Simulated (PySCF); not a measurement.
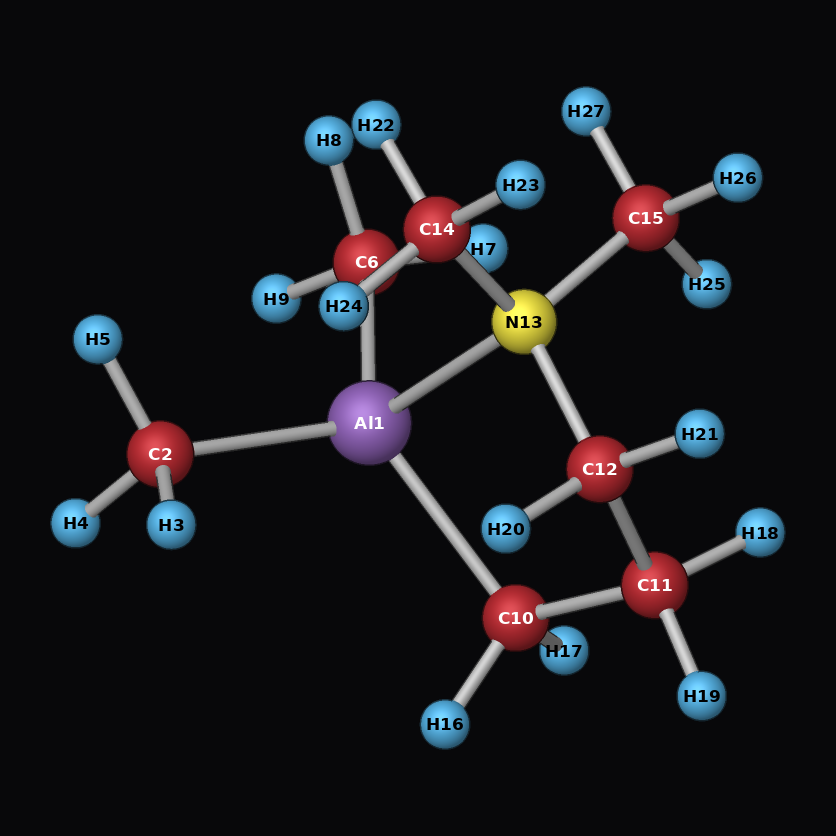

The questions are on isotropic NMR shieldings of the C atoms. Computed geometry: PBE0-D3(BJ)/def2-SVP optimisation. No frequency run is at hand to confirm it as a minimum. Level of theory: GIAO PBE0/pcSseg-1 (pcSseg-2 on Al) NMR shielding, non-relativistic, gas phase (PySCF 2.14.0).

### Which C atom is the most shielded (lowest chemical shift)?

C6 (196.5 ppm).

### Which C atom is the least shielded (highest chemical shift)?

C12 (120.4 ppm).

### How wide is the range of C shifts?

76.1 ppm.

List the isotropic NMR shieldings of the C atoms.

| atom | σ (ppm) |
| --- | --- |
| C2 | 194.6 |
| C6 | 196.5 |
| C10 | 181.1 |
| C11 | 159.0 |
| C12 | 120.4 |
| C14 | 136.8 |
| C15 | 141.3 |

Run time: the PBE0/pcSseg-1 Al:pcSseg-2 NMR shielding run behind this (27 atoms in its input) took 88 s of wall time on one thread of Arm Neoverse V1, with a peak memory of 1.3 GiB. The host was shared with other jobs.
